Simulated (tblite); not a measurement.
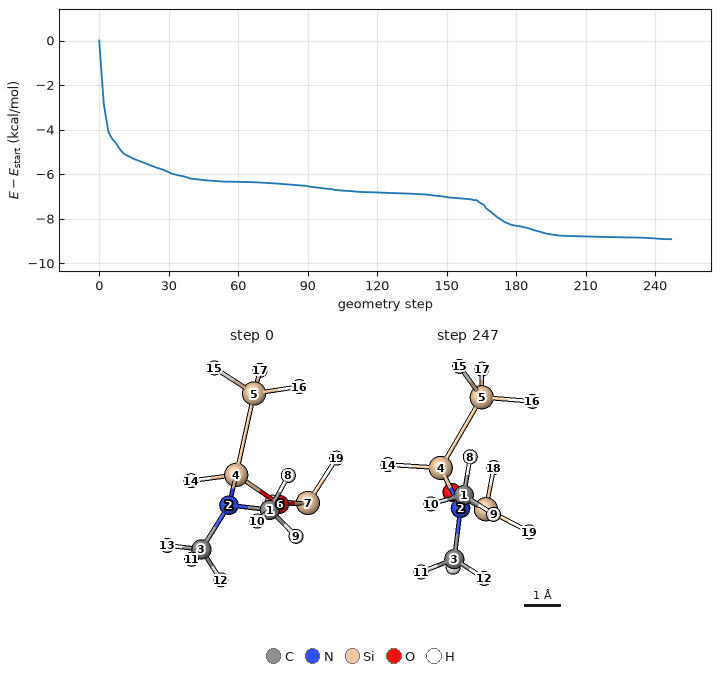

First and last geometry of a relaxation of C2H12NOSi3 (multiplicity 2), with the history of the run. A ball-and-stick model, seen from a free direction.

Computed with GFN2-xTB geometry optimisation, gas phase (tblite). 

Read the history and describe the run.

It converged. The atom that moves furthest after the best rigid fit is H13 (2.26 Å). By element the largest moves are H 2.26 Å, O 1.37 Å, C 1.14 Å, Si 1.11 Å, N 0.48 Å. Some distances before and after: Si4–Si5 2.336 → 2.292 Å, O6–Si7 1.659 → 1.619 Å, C1–N2 1.476 → 1.439 Å, Si4–O6 1.665 → 1.629 Å. Bond angles that change, for instance: Si4–O6–Si7 138.9° → 155.0°, O6–Si4–H14 108.8° → 99.3°, N2–Si4–H14 106.7° → 113.8°. Among other motions, groups turn about Si4–O6 by about 105°, O6–Si7 by about 25°. Over 247 geometry steps the energy falls by 8.91 kcal/mol. The run took 2.3 s on 1 thread of Arm Neoverse V1 (shared host).

| step | E − E(0), kcal/mol |
| --- | --- |
| 0 | 0.00 |
| 1 | -1.47 |
| 2 | -2.87 |
| 3 | -3.50 |
| 4 | -4.10 |
| 5 | -4.31 |
| 6 | -4.46 |
| 7 | -4.57 |
| 8 | -4.73 |
| 9 | -4.88 |
| 10 | -5.01 |
| 22 | -5.60 |
| 35 | -6.06 |
| 47 | -6.28 |
| 60 | -6.34 |
| 72 | -6.39 |
| 85 | -6.49 |
| 97 | -6.64 |
| 110 | -6.77 |
| 122 | -6.83 |
| 135 | -6.88 |
| 147 | -6.98 |
| 160 | -7.12 |
| 172 | -7.94 |
| 185 | -8.41 |
| 197 | -8.73 |
| 210 | -8.80 |
| 222 | -8.82 |
| 235 | -8.85 |
| 247 | -8.91 |
